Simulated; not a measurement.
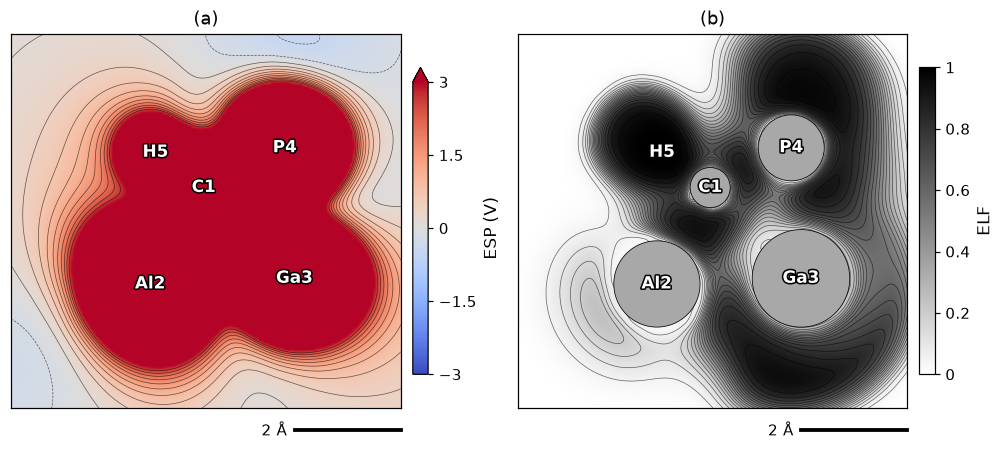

The picture shows: CH$_{3}$AlGaP. (a) electrostatic potential; (b) ELF on the plane of atoms Al2, C1 and P4. Grey discs cover the atomic cores in the ELF map.

Geometry: BLYP-D3(BJ)/def2-SVP.

All numbers below come from an electronic-structure code, isolated molecule in a Gaussian basis; Kohn-Sham density functional theory, functional PBE0.

Input file:

```
crystal:
  periodic: [false, false, false]
  atoms:
    - symbol: C
      position_ang: [-0.490743, 0.347334, -0.568252]
    - symbol: Al
      position_ang: [0.848553, 0.618223, 0.986420]
    - symbol: Ga
      position_ang: [1.553875, -0.737781, -1.250989]
    - symbol: P
      position_ang: [-0.714468, -0.326578, -2.108766]
    - symbol: H
      position_ang: [-1.354679, 0.890809, -0.107269]
    - symbol: H
      position_ang: [1.434031, 2.098037, 1.111520]
    - symbol: H
      position_ang: [0.563409, -0.278694, 2.275812]
basis:
  gaussian:
    orbitals: def2-TZVPD
output: {forces: true, orbitals: {seedname: orbitals}}
hamiltonian:
  xc: {name: PBE0}
```

Run with:

```sh
dft run input.yaml --threads 1 --pin off --max-ram 2610MiB --events-out events.jsonl --progress --plain --runs-dir runs
```

**What does the map show?**

The plane passes through C, Al, Ga, P and H nuclei. C–P (1.70 Å): the ELF peaks at about 0.90 between the atoms: localised, covalent bonding. C–Al (2.07 Å): the ELF peaks at about 0.95 between the atoms, as expected for a shared but strongly polarised pair. C–Ga (2.41 Å): the ELF peaks at about 0.70 in the valence shell of C, 0.7 Å from its nucleus, and is about 0.20 at the midpoint. Ga–P (2.46 Å): the ELF peaks at about 0.75 in the valence shell of P, 1.0 Å from its nucleus, and is about 0.60 at the midpoint. C–H (1.12 Å): the ELF climbs to about 1 towards the hydrogen, as it does in any bond to H; an ordinary covalent bond to hydrogen. The ELF also peaks beside P4, away from the bonds: lone-pair regions. Outside the dense part of the molecule the potential is most negative (−0.5 V) near P4.

Timing: the run behind this (7 atoms in its input) needed 33 s of wall time on one thread of AMD EPYC (Zen 3). The host was shared, and the program was a development build.
